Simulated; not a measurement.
# 2H-ScCl₂ monolayer from above and from the side

2H-ScCl₂ monolayer; a = 3.479 Å in the plane. This is the relaxed structure, by PBE with D3(BJ) dispersion.

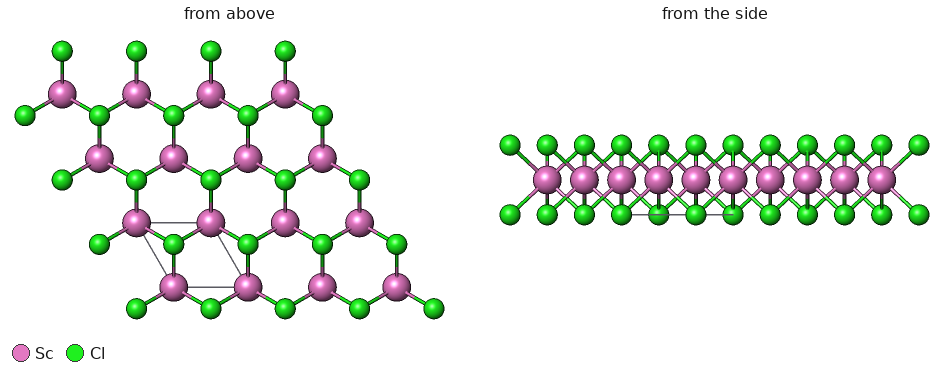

From bottom to top the planes hold Cl, Sc, Cl, and the layer measures 3.26 Å from the lowest to the highest nuclei. Around each Sc lie six Cl, at the corners of a trigonal prism, 2.59 Å away. Seen from above, the lower neighbours of Sc hide right under the upper ones, as in any trigonal prism that stands upright.
